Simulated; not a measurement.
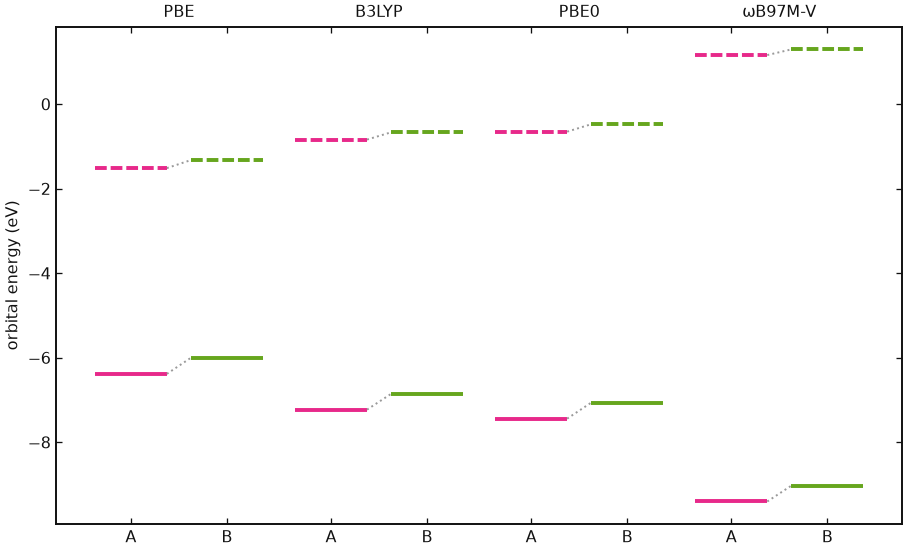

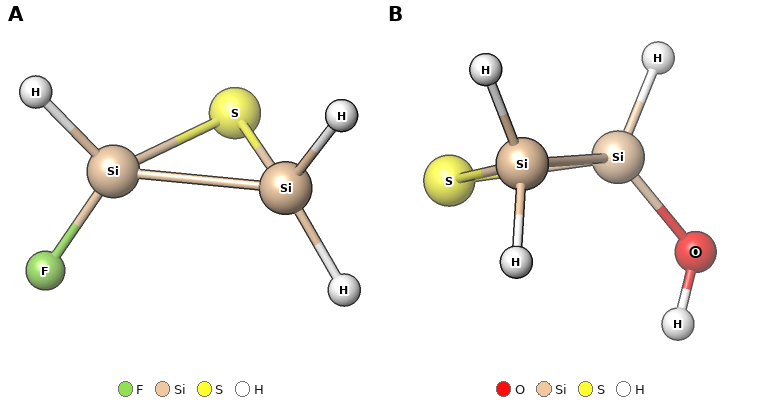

One change: A, Si₂H₃SF (SMILES F[Si@H]1[SiH2]S1), becomes B, Si₂H₄SO (SMILES O[Si@@H]1[SiH2]S1). F on Si is replaced by OH. HOMO (solid) and LUMO (dashed) computed in def2-TZVPP at PBE0-D4/def2-TZVP geometries, both minima by their frequencies, gas phase. Empty levels above zero depend strongly on the basis.

What does the change do to HOMO and LUMO?

PBE: the HOMO rises by 0.38 eV, the LUMO rises by 0.19 eV, and the separation goes from 4.87 to 4.68 eV. B3LYP: the HOMO rises by 0.37 eV, the LUMO rises by 0.17 eV, and the separation goes from 6.39 to 6.19 eV. PBE0: the HOMO rises by 0.38 eV, the LUMO rises by 0.18 eV, and the separation goes from 6.79 to 6.59 eV. ωB97M-V: the HOMO rises by 0.37 eV, the LUMO rises by 0.13 eV, and the separation goes from 10.56 to 10.32 eV.

Do the functionals agree on the effect?

They agree on the direction for both levels; the HOMO shift lies between 0.37 and 0.38 eV and the LUMO shift between 0.13 and 0.19 eV, while the separations themselves differ by up to 5.7 eV between functionals.
